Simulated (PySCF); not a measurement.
# C₇H₁₀O: a tour of settings, part 3 of 3

PySCF 2.14.0. Atoms count from 0.

### Step 6. NMR shieldings: PBE0/pcSseg-1

The job: settings as JSON, then the geometry in Å.

```
{"job": {"kind": "nmr", "xc": "PBE0", "basis": "pcSseg-1", "pop": false, "scf": {"level_shift": 2.0, "max_cycle": 83}}, "charge": 0, "multiplicity": 1}
C      2.921801     0.582938     0.286988
C      1.955651    -0.311824     0.211902
C      0.943702    -0.381289    -0.894748
C     -0.435165    -0.200594    -0.349134
C     -1.431754    -1.068458    -0.262965
C     -2.616732    -0.424894     0.384945
O     -2.218596     0.910777     0.661534
C     -0.875204     1.106098     0.251185
H      3.624421     0.595283     1.102705
H      3.057470     1.339106    -0.469272
H      1.837880    -1.061164     0.983767
H      1.006730    -1.356736    -1.384088
H      1.152206     0.397881    -1.632077
H     -1.449062    -2.090114    -0.592788
H     -3.497006    -0.415324    -0.273374
H     -2.899054    -0.926072     1.322318
H     -0.256426     1.381686     1.117595
H     -0.829621     1.929018    -0.476151
```

Level: GIAO PBE0/pcSseg-1 NMR shielding, non-relativistic, gas phase.

Standard output:

```text
final grid: 143384 points
cycle   1  E = -347.0973988468  dE =  1.479e+00  |g| = 1.202e+00  |ddm| = 3.645e+00
cycle   2  E = -347.3812063670  dE = -2.838e-01  |g| = 4.692e-01  |ddm| = 5.163e-01
cycle   3  E = -347.4312913658  dE = -5.008e-02  |g| = 2.933e-01  |ddm| = 2.321e-01
cycle   4  E = -347.4519835697  dE = -2.069e-02  |g| = 2.015e-01  |ddm| = 1.668e-01
cycle   5  E = -347.4623671736  dE = -1.038e-02  |g| = 1.412e-01  |ddm| = 1.280e-01
cycle   6  E = -347.4675320461  dE = -5.165e-03  |g| = 1.014e-01  |ddm| = 1.001e-01
cycle   7  E = -347.4702059468  dE = -2.674e-03  |g| = 7.556e-02  |ddm| = 7.709e-02
cycle   8  E = -347.4716910151  dE = -1.485e-03  |g| = 5.679e-02  |ddm| = 5.959e-02
cycle   9  E = -347.4725397545  dE = -8.487e-04  |g| = 4.271e-02  |ddm| = 4.628e-02
cycle  10  E = -347.4730183197  dE = -4.786e-04  |g| = 3.285e-02  |ddm| = 3.591e-02
cycle  11  E = -347.4732995327  dE = -2.812e-04  |g| = 2.568e-02  |ddm| = 2.792e-02
cycle  12  E = -347.4734713802  dE = -1.718e-04  |g| = 1.999e-02  |ddm| = 2.202e-02
cycle  13  E = -347.4735763419  dE = -1.050e-04  |g| = 1.570e-02  |ddm| = 1.740e-02
cycle  14  E = -347.4736411022  dE = -6.476e-05  |g| = 1.235e-02  |ddm| = 1.384e-02
cycle  15  E = -347.4736814540  dE = -4.035e-05  |g| = 9.853e-03  |ddm| = 1.097e-02
cycle  16  E = -347.4737070937  dE = -2.564e-05  |g| = 7.886e-03  |ddm| = 8.817e-03
cycle  17  E = -347.4737236597  dE = -1.657e-05  |g| = 6.297e-03  |ddm| = 7.122e-03
cycle  18  E = -347.4737342443  dE = -1.058e-05  |g| = 5.095e-03  |ddm| = 5.758e-03
cycle  19  E = -347.4737411983  dE = -6.954e-06  |g| = 4.128e-03  |ddm| = 4.673e-03
cycle  20  E = -347.4737457764  dE = -4.578e-06  |g| = 3.349e-03  |ddm| = 3.808e-03
cycle  21  E = -347.4737487990  dE = -3.023e-06  |g| = 2.743e-03  |ddm| = 3.109e-03
cycle  22  E = -347.4737508287  dE = -2.030e-06  |g| = 2.245e-03  |ddm| = 2.552e-03
cycle  23  E = -347.4737521872  dE = -1.358e-06  |g| = 1.855e-03  |ddm| = 2.091e-03
cycle  24  E = -347.4737531059  dE = -9.187e-07  |g| = 1.536e-03  |ddm| = 1.724e-03
cycle  25  E = -347.4737537417  dE = -6.358e-07  |g| = 1.263e-03  |ddm| = 1.427e-03
cycle  26  E = -347.4737541684  dE = -4.267e-07  |g| = 1.057e-03  |ddm| = 1.174e-03
cycle  27  E = -347.4737544633  dE = -2.949e-07  |g| = 8.864e-04  |ddm| = 9.729e-04
cycle  28  E = -347.4737546675  dE = -2.042e-07  |g| = 7.451e-04  |ddm| = 8.075e-04
cycle  29  E = -347.4737548105  dE = -1.431e-07  |g| = 6.270e-04  |ddm| = 6.712e-04
cycle  30  E = -347.4737549104  dE = -9.988e-08  |g| = 5.302e-04  |ddm| = 5.588e-04
cycle  31  E = -347.4737549808  dE = -7.037e-08  |g| = 4.495e-04  |ddm| = 4.653e-04
cycle  32  E = -347.4737550303  dE = -4.951e-08  |g| = 3.833e-04  |ddm| = 3.883e-04
cycle  33  E = -347.4737550656  dE = -3.531e-08  |g| = 3.275e-04  |ddm| = 3.248e-04
cycle  34  E = -347.4737550910  dE = -2.535e-08  |g| = 2.799e-04  |ddm| = 2.722e-04
cycle  35  E = -347.4737551090  dE = -1.806e-08  |g| = 2.406e-04  |ddm| = 2.275e-04
cycle  36  E = -347.4737551220  dE = -1.296e-08  |g| = 2.076e-04  |ddm| = 1.905e-04
cycle  37  E = -347.4737551315  dE = -9.459e-09  |g| = 1.789e-04  |ddm| = 1.604e-04
cycle  38  E = -347.4737551383  dE = -6.832e-09  |g| = 1.547e-04  |ddm| = 1.347e-04
cycle  39  E = -347.4737551433  dE = -5.019e-09  |g| = 1.337e-04  |ddm| = 1.135e-04
cycle  40  E = -347.4737551470  dE = -3.671e-09  |g| = 1.158e-04  |ddm| = 9.565e-05
cycle  41  E = -347.4737551497  dE = -2.705e-09  |g| = 1.003e-04  |ddm| = 8.079e-05
cycle  42  E = -347.4737551517  dE = -1.981e-09  |g| = 8.725e-05  |ddm| = 6.817e-05
cycle  43  E = -347.4737551531  dE = -1.474e-09  |g| = 7.579e-05  |ddm| = 5.782e-05
cycle  44  E = -347.4737551542  dE = -1.095e-09  |g| = 6.593e-05  |ddm| = 4.905e-05
cycle  45  E = -347.4737551550  dE = -8.100e-10  |g| = 5.759e-05  |ddm| = 4.158e-05
cycle  46  E = -347.4737551556  dE = -6.054e-10  |g| = 5.032e-05  |ddm| = 3.531e-05
cycle  47  E = -347.4737551561  dE = -4.555e-10  |g| = 4.394e-05  |ddm| = 3.016e-05
cycle  48  E = -347.4737551564  dE = -3.442e-10  |g| = 3.830e-05  |ddm| = 2.572e-05
cycle  49  E = -347.4737551567  dE = -2.559e-10  |g| = 3.340e-05  |ddm| = 2.187e-05
cycle  50  E = -347.4737551569  dE = -1.966e-10  |g| = 2.895e-05  |ddm| = 1.875e-05
level shift removed, Fock matrix diagonalised once more
converged SCF energy = -347.4737551569

GIAO shielding tensors (ppm)
atom      isotropic    diamagn.    paramagn.     s11        s22        s33       span
  0 C       63.876     253.112    -189.236    -49.052     83.015    157.664    206.716
  1 C       40.193     256.551    -216.358    -80.377     48.902    152.054    232.431
  2 C      147.771     244.429     -96.658    129.018    149.008    165.285     36.267
  3 C       40.241     263.527    -223.286    -69.040     57.405    132.359    201.399
  4 C       58.274     253.976    -195.702    -36.760     80.608    130.976    167.736
  5 C      104.300     245.421    -141.120     63.682     97.660    151.559     87.877
  6 O      309.194     396.884     -87.690    214.494    312.499    400.588    186.094
  7 C      103.921     246.066    -142.146     64.599     93.757    153.406     88.807
  8 H       26.398      28.660      -2.262     23.338     25.542     30.315      6.977
  9 H       26.290      30.860      -4.569     22.695     26.003     30.173      7.478
 10 H       25.758      32.016      -6.258     23.023     25.347     28.903      5.879
 11 H       28.279      30.667      -2.388     24.244     28.001     32.591      8.347
 12 H       29.014      31.380      -2.366     25.996     28.133     32.914      6.918
 13 H       26.036      33.620      -7.585     24.191     25.322     28.594      4.403
 14 H       26.633      27.770      -1.137     22.595     25.262     32.042      9.447
 15 H       26.671      28.415      -1.745     22.760     25.259     31.994      9.235
 16 H       26.692      30.876      -4.184     21.999     26.934     31.144      9.145
 17 H       26.954      30.292      -3.338     22.462     27.249     31.151      8.689
```

Run time: 88 s. Hardware: 1 thread of Intel Xeon at 2.60GHz, shared host; peak memory 0.85 GiB.

Despite a large level shift, the SCF converged in 50 cycles.

Shifts follow as δ = σ(reference) − σ, with reference shieldings (ppm) from runs at the same level and on the same kind of geometry: ¹H TMS 31.72, ¹³C TMS 186.9, ¹⁷O H2O 336.1. The references are single molecules in the gas phase, so shifts against H2O, NH3, PH3, H3PO4 or CFCl3 are not on the usual liquid scales and can be off by tens of ppm. Atoms listed in one row are averaged.

```csv
atoms,environment,σ (ppm),δ (ppm),δ scaled to CDCl3
C1,alkene CH,40.2,146.7,141.3
C3,fully substituted alkene carbon,40.2,146.7,141.2
C4,alkene CH,58.3,128.7,123.6
C0,terminal =CH2 carbon,63.9,123.0,118.2
C7,allylic sp3 CH2 bonded to O,103.9,83.0,79.1
C5,allylic sp3 CH2 bonded to O,104.3,82.6,78.7
C2,allylic sp3 CH2,147.8,39.2,36.3
H10,hydrogen on an alkene CH,25.76,5.96,5.72
H13,hydrogen on an alkene CH,26.04,5.68,5.46
H9,hydrogen on a terminal =CH2 carbon,26.29,5.43,5.22
H8,hydrogen on a terminal =CH2 carbon,26.40,5.32,5.12
"H14, H15",hydrogen on an allylic sp3 CH2 bonded to O,26.65,5.07,4.88
"H16, H17",hydrogen on an allylic sp3 CH2 bonded to O,26.82,4.89,4.72
"H11, H12",hydrogen on an allylic sp3 CH2,28.65,3.07,3.00
O6,ether oxygen,309.2,26.9,–
```

The scaled column applies a straight-line fit of computed shieldings to shifts measured in CDCl3 (root-mean-square error 0.16 ppm for H, 1.9 ppm for C).

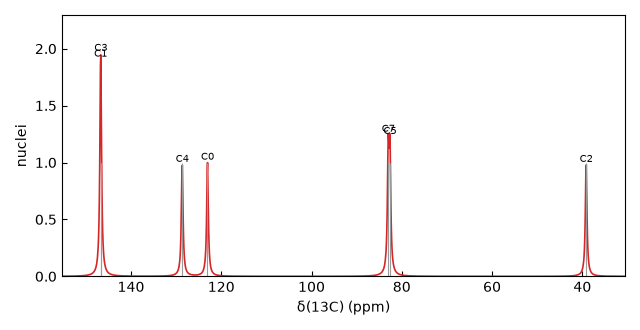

¹³C lines at the computed shifts, without couplings. Lines are broadened to a width of 0.43 ppm (Lorentzian).

Ring of atoms C3, C4, C5, O6, C7: NICS(0) -4.0, NICS(1) -2.4, NICS(1)zz -4.2 ppm (means of both faces). The ring holds saturated atoms, so no π current runs round it: these values come from its σ bonds, any local π bonds and neighbouring rings, and say nothing of aromaticity.

### Step 7. Comparing the runs: spin-spin couplings

Couplings (Hz), each a mean over the pairs like the one named, with basis size and wall time:

```csv
run,C4–H13,C0–H8,C1–H10,C0–H9,C7–H16,C5–H14,C2–H11,functions,time
PBE0/pcSseg-1,162.1,161.2,159.0,159.5,159.1,157.7,148.4,186,43 s
KT3/6-311G**,166.4,158.1,156.2,155.2,146.5,146.0,129.9,204,52 s
```

### Step 8. Side by side: electronic excitations

Excitations and ground-state properties, with basis size and wall time:

```csv
run,lowest singlet (eV),brightest (eV),f,gap (eV),α (Å³),μ (D),functions,time
WP04/6-311G**,5.39,8.02,0.534,5.71,11.17,1.94,204,45 s
revPBE/def2-SVPD,4.34,7.11,0.123,4.23,13.12,1.78,243,69 s
```

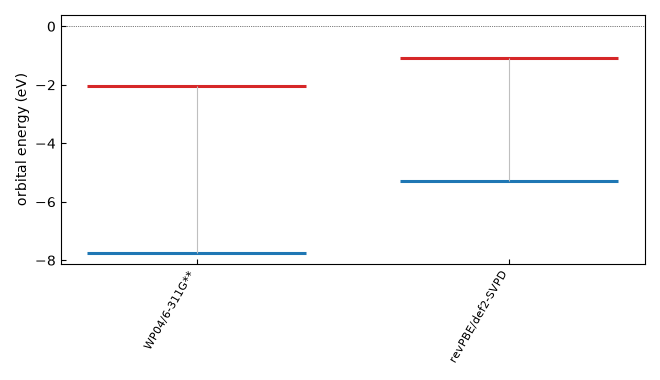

HOMO (blue) and LUMO (red) run by run.

### Step 9. Outcome

The summary covers parts 1 to 3.

| quantity | value |
| --- | --- |
| largest coupling of the table (PBE0/pcSseg-1) | ¹J(C,H) C4–H13, 162.1 Hz |
| lowest singlet (WP04/6-311G**) | 5.39 eV (230 nm), f = 0.037 |
| brightest single state of those computed | state 9, 8.02 eV, f = 0.534 |
| ¹³C shifts against TMS (PBE0/pcSseg-1) | 146.7, 146.7, 128.7, 123.0, 83.0, 82.6, 39.2 ppm |
| ¹H shifts against TMS (PBE0/pcSseg-1, means over atoms taken as alike) | 5.96, 5.68, 5.43, 5.32, 5.07, 4.89, 3.07 ppm |
| ¹⁷O shifts against H2O (PBE0/pcSseg-1) | 26.9 ppm |
| range of J(C4,H13), mean over like pairs | 162.1 to 166.4 Hz |
| range of the lowest singlet | 4.34 to 5.39 eV |

**Reading.** Single values in the summary come from the first sound run of each kind (PBE0/pcSseg-1; WP04/6-311G**; PBE0/pcSseg-1), which need not be the best level. In the run at PBE0/pcSseg-1, the largest coupling of the table is C4–H13, 162.1 Hz, of which the Fermi-contact term gives 160.8 Hz. Couplings across rotatable bonds belong to this one conformer; where others are populated, the observed values are averages. The lowest singlet, at 5.39 eV, is HOMO→LUMO 0.92 and is weak; of the 25 states computed, the strongest absorption comes from state 9 at 8.02 eV. At WP04/6-311G**, states above −ε(HOMO) (7.76 eV) lie where TDDFT describes them poorly and they hang on the basis; the brightest is among them. The basis of WP04/6-311G** has no diffuse functions, so Rydberg states are missing and the high states are unreliable. At PBE0/pcSseg-1: The widest tensor belongs to C1: span 232 ppm, with a paramagnetic part of -216 ppm. The coupling C4–H13, as a mean over pairs of its kind, runs from 162.1 Hz (PBE0/pcSseg-1) to 166.4 Hz (KT3/6-311G**). The lowest singlet runs from 4.34 eV (revPBE/def2-SVPD) to 5.39 eV (WP04/6-311G**), while the orbital gap spans 4.23 to 5.71 eV. Some runs use the Tamm-Dancoff approximation and others full TDDFT, which shifts states apart from functional and basis. The lowest state need not be the same one in every run. Couplings from bases without tight functions are rough.
